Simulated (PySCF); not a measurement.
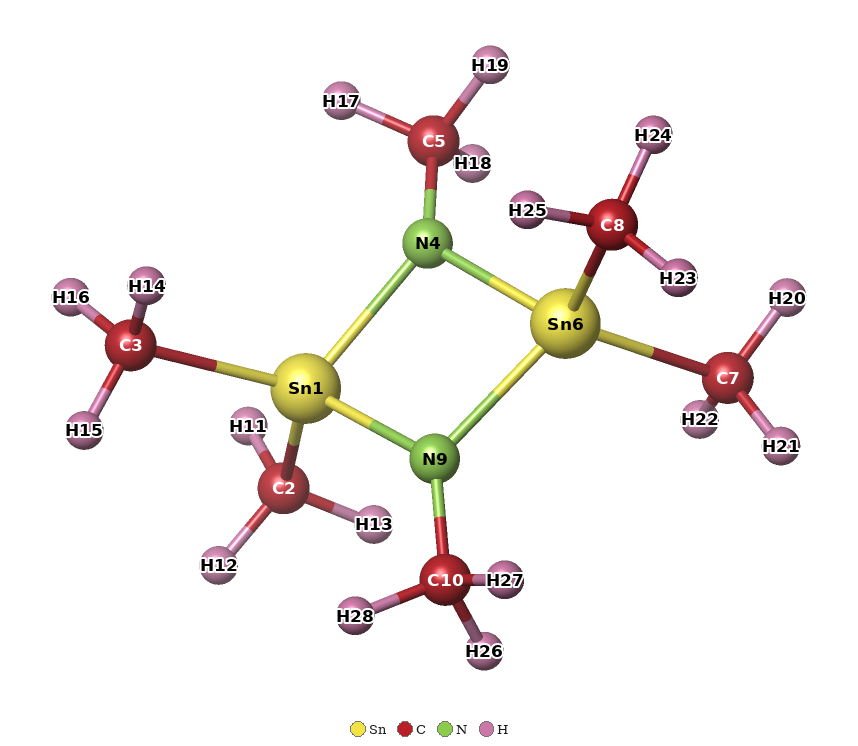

The atoms are numbered. Computed geometry: PBE0-D3(BJ)/def2-SVP optimisation. No frequency run is at hand to confirm it as a minimum.

What are the angles Sn1–C2–H11, Sn1–C2–H12, Sn1–C3–H15, Sn1–N4–Sn6, Sn1–N9–C10, C2–Sn1–N4, N4–C5–H19, N4–Sn6–C8, C5–N4–Sn6, Sn6–C7–H20, Sn6–C7–H21, N9–C10–H26?

```json
{"angle": "Sn1–C2–H11", "degrees": "110.0"}
{"angle": "Sn1–C2–H12", "degrees": "110.8"}
{"angle": "Sn1–C3–H15", "degrees": "110.2"}
{"angle": "Sn1–N4–Sn6", "degrees": "97.2"}
{"angle": "Sn1–N9–C10", "degrees": "130.3"}
{"angle": "C2–Sn1–N4", "degrees": "115.1"}
{"angle": "N4–C5–H19", "degrees": "111.7"}
{"angle": "N4–Sn6–C8", "degrees": "114.4"}
{"angle": "C5–N4–Sn6", "degrees": "129.6"}
{"angle": "Sn6–C7–H20", "degrees": "110.6"}
{"angle": "Sn6–C7–H21", "degrees": "110.0"}
{"angle": "N9–C10–H26", "degrees": "114.9"}
```

The PBE0-D3(BJ)/def2-SVP geometry optimisation behind this (28 atoms in its input) took 7.2 min on 2 threads of Intel Xeon 6975P-C, with a peak memory of 1.7 GiB. The host was shared with other jobs, which can slow a run.
